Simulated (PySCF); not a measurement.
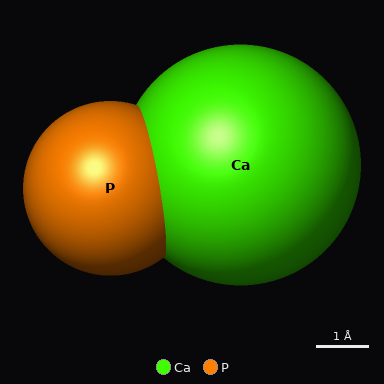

A diatomic species, drawn at its TPSS/def2-SVPD (UKS) bond length. Charge −1, triplet. Singly occupied orbitals: π↑ σ↑. Program: PySCF 2.14.0; Ca def2-SVPD, P def2-SVPD; non-relativistic.

Give the equilibrium distance, the harmonic wavenumber and the dissociation energy to ground-configuration atoms with M06-2X/def2-SVPD (UKS); TPSS/def2-SVPD (UKS).

The species is CaP⁻.

```json
{"level": "M06-2X/def2-SVPD (UKS)", "r_e (Å)": "2.625", "ω_e (cm⁻¹)": "324", "D_e (eV)": "2.65"}
{"level": "TPSS/def2-SVPD (UKS)", "r_e (Å)": "2.603", "ω_e (cm⁻¹)": "332", "D_e (eV)": "3.04"}
```
